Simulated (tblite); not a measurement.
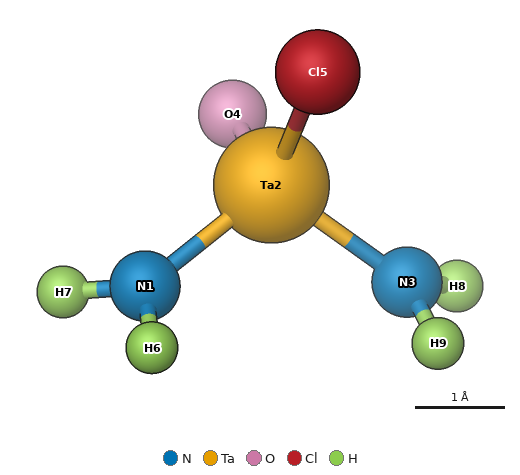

**Figure 1.** The structure (ball-and-stick view, seen at a tilt; atoms are numbered from 1 in the order of the input). Sticks mark near contacts. Bond lengths as drawn: Cl–Ta 2.30 Å, H–N 1.01 Å, N–Ta 1.91 Å and O–Ta 1.71 Å.

# Run report: TaN2H4ClO, frequency calculation

System: TaN2H4ClO, SMILES [NH2][Ta]([NH2])(=[O])[Cl].
Method: GFN1-xTB, R-SCC (tblite 0.8.0).

The geometry was optimised with GFN1-xTB.

The program's output
```
E = -19.59592214 Eh, max gradient 2.55e-05 Eh/bohr
mode   frequency/cm^-1   IR/(km/mol)
   1         111.11         25.379
   2         115.34         15.301
   3         133.91          8.590
   4         151.57         18.421
   5         156.26         21.906
   6         242.01          4.563
   7         310.39         71.171
   8         377.40          7.789
   9         417.59         55.403
  10         428.09        208.365
  11         567.26        217.362
  12         591.79        658.607
  13         607.46         21.041
  14         622.55         52.441
  15         946.04         66.221
  16        1484.38         42.994
  17        1486.22         51.987
  18        3441.97          4.271
  19        3442.45          3.970
  20        3507.61          0.581
  21        3507.85          2.253
imaginary modes: 0, zero-point energy 0.051599 Eh = 32.3787 kcal/mol
```

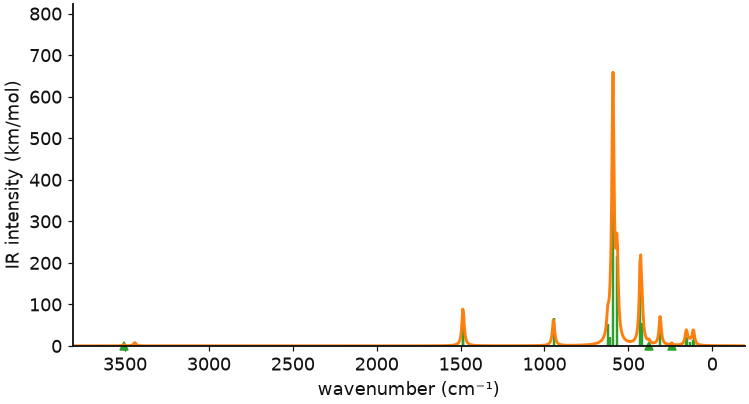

**Figure 2.** Harmonic infrared spectrum, unscaled: sticks (degenerate modes added up, dark ones marked on the axis) with a Lorentzian envelope of 16 cm⁻¹ full width, scaled to the tallest stick. 21 modes from 111 to 3508 cm⁻¹, none imaginary. The strongest line is at 592 cm⁻¹ (659 km/mol).

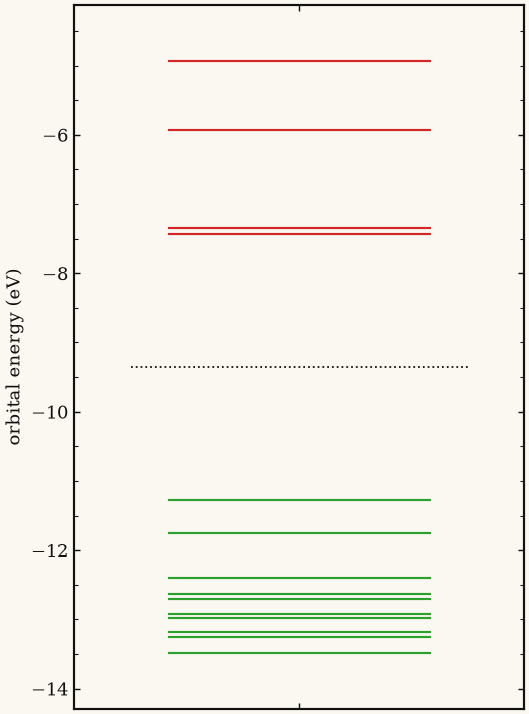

**Figure 3.** Orbital energies near the frontier; the dotted line parts filled from empty levels, and levels within 0.02 eV of each other stand side by side. Highest filled −11.28 eV, lowest empty −7.43 eV, 3.85 eV apart.

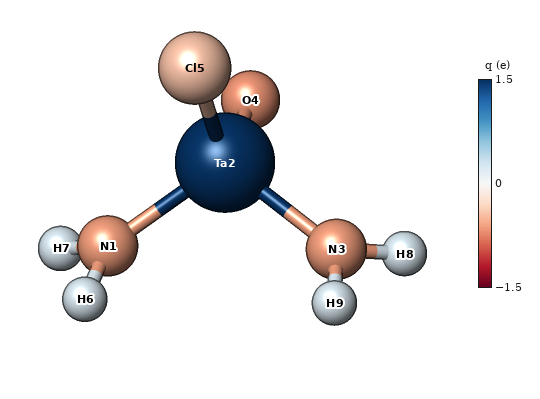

**Figure 4.** Mulliken charges, as the colour of each atom (ball-and-stick view, seen at a tilt; atoms are numbered from 1 in the order of the input). By element: N −0.63, Ta +1.47, O −0.66, Cl −0.43 and H +0.21 to +0.23 e.

This output came from the following input.

Input (job.py)
```python
import json
import numpy as np
from tblite.interface import Calculator
from tblite.interface import symbols_to_numbers
from ase.data import atomic_masses

symbols = list(map(str, np.loadtxt("start.xyz", skiprows=2, usecols=0, dtype=str, ndmin=1)))
numbers = np.array(symbols_to_numbers(symbols))
positions = np.loadtxt("start.xyz", skiprows=2, usecols=(1, 2, 3), ndmin=2) / 0.529177210903

tb = Calculator("GFN1-xTB", numbers, positions, charge=0, uhf=0)
tb.set("verbosity", 0)
tb.set("accuracy", 0.01)
sp = tb.singlepoint()
h = 0.005  # bohr
n = positions.size
H, D = np.zeros((n, n)), np.zeros((n, 3))
for a in range(n):
    g, d = [], []
    for sign in (1, -1):
        x = positions.ravel().copy()
        x[a] += sign * h
        tb.update(x.reshape(-1, 3))
        y = tb.singlepoint()
        g.append(y.get('gradient').ravel())
        d.append(y.get('dipole'))
    H[a], D[a] = (g[0] - g[1]) / (2 * h), (d[0] - d[1]) / (2 * h)
mass = np.repeat(atomic_masses[numbers], 3)
H = (H + H.T) / 2 / np.sqrt(np.outer(mass, mass))
# project out translations and rotations
com = positions - atomic_masses[numbers] @ positions / atomic_masses[numbers].sum()
T = [np.tile(v, len(numbers)) for v in np.eye(3)] + [np.cross(com, v).ravel() for v in np.eye(3)]
U, sv, _ = np.linalg.svd((np.array(T) * np.sqrt(mass)).T)
Q = U[:, (sv > 1e-3 * sv.max()).sum():]
w, V = np.linalg.eigh(Q.T @ H @ Q)
freq = np.sign(w) * np.sqrt(np.abs(w)) * 5140.487
inten = (((Q @ V).T / np.sqrt(mass)) @ D) ** 2
inten = inten.sum(axis=1) * 974.88
print(f"E = {sp.get('energy'):.8f} Eh, max gradient {np.abs(sp.get('gradient')).max():.2e} Eh/bohr")
print("mode   frequency/cm^-1   IR/(km/mol)")
for i, (v, s) in enumerate(zip(freq, inten), 1):
    print(f"{i:4d} {v:14.2f} {s:14.3f}")
zpe = freq[freq > 0].sum() / 2 / 219474.63
print(f"imaginary modes: {(freq < -10).sum()}, zero-point energy {zpe:.6f} Eh = {zpe * 627.5095:.4f} kcal/mol")
out = {k: np.asarray(sp.get(k)).tolist() for k in ("energy", "gradient", "charges", "dipole", "orbital-energies", "orbital-occupations")}
out.update(symbols=symbols, positions=(positions * 0.529177210903).tolist(), frequencies=freq.tolist(), intensities=inten.tolist(), zpe=zpe)
json.dump(out, open("results.json", "w"))
```

File start.xyz
```
9

N     -1.072669     1.168998    -0.166248
Ta     0.576937     0.218698    -0.339895
N      0.321767    -1.531951     0.384304
O      0.993165     0.096047    -1.996160
Cl     2.049998     1.267534     1.074296
H     -1.607209     1.229236     0.689269
H     -1.592740     1.642969    -0.890420
H      0.504363    -2.418828    -0.062515
H     -0.085012    -1.719102     1.290268
```

Run as:
```bash
python job.py
```

Summary

- outcome: converged
- total energy: −19.595922 hartree
- basis functions: 38
- largest force: 0.002 eV/Å
- HOMO: −11.28 eV
- LUMO: −7.43 eV
- zero-point energy: 0.051599 hartree
- dipole moment: 7.10 D
- wavenumbers, lowest and highest: 111 and 3508 cm⁻¹
- hardware: 1 thread of Intel Xeon @ 2.50GHz (Skylake/Cascade Lake), 189 GiB of memory available, shared host
- wall time: 1.2 s
- peak memory: 0.067 GiB
